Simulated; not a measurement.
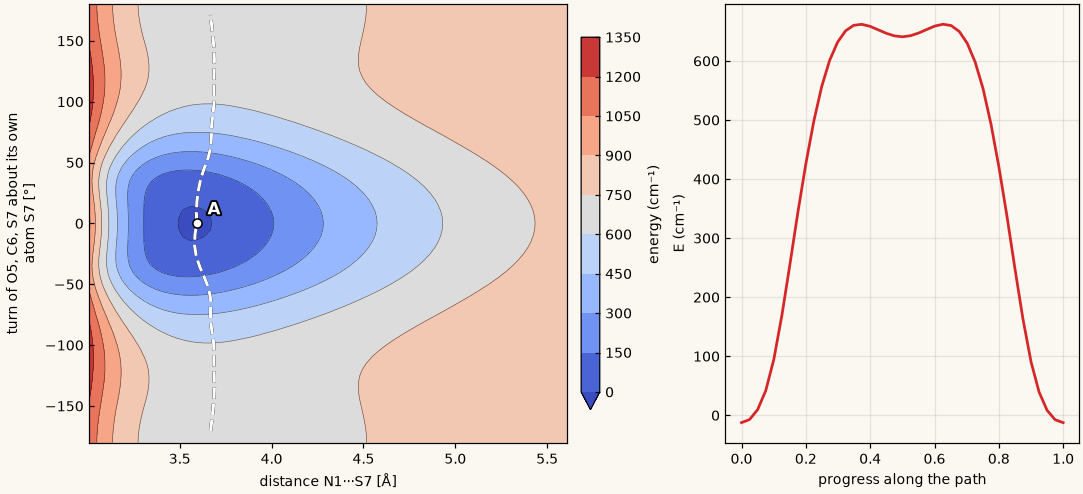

The pair H₃N···COS. 
- The turn is about an axis along (−0.58, −0.70, −0.42) in the frame of the relaxed pair, normal to the line between the partners.
- Coordinates scanned: (1) distance N1···S7; (2) turn of O5, C6, S7 about its own atom S7.
- The grid has 15 × 15 points.
- Points are written as (first, second).
- Energies: cm⁻¹, counted from the lowest grid point.
- Computed with an electronic-structure code, RKS PBE0-D4/def2-SVPD.

The picture shows filled contours, a line along the lowest path, the energy along the path at the right, the start A. Between grid points the surface is interpolated.

> Describe the path and its barrier.

The easiest path leads from the well at about (3.59 Å, 0°) to its copy one period on. Its highest point lies about 670 cm⁻¹ above the bottom of the first well on the interpolated surface, at about (3.69 Å, −135°). This is the barrier on the constrained surface; relaxing the other coordinates would change it. On the way the path dips through a shallower well, about 21 cm⁻¹ deep.

Timing: the run behind this (7 atoms in its input) took 4.4 min of wall time on one thread of AMD EPYC 9R45 (Zen 5). Launch command: `dft run input.yaml --threads 1 --pin off --max-ram 2560MiB --backend cpu --events-out ev --progress --plain --runs-dir out`. The host was shared, so the time is rough. The program was a development build.
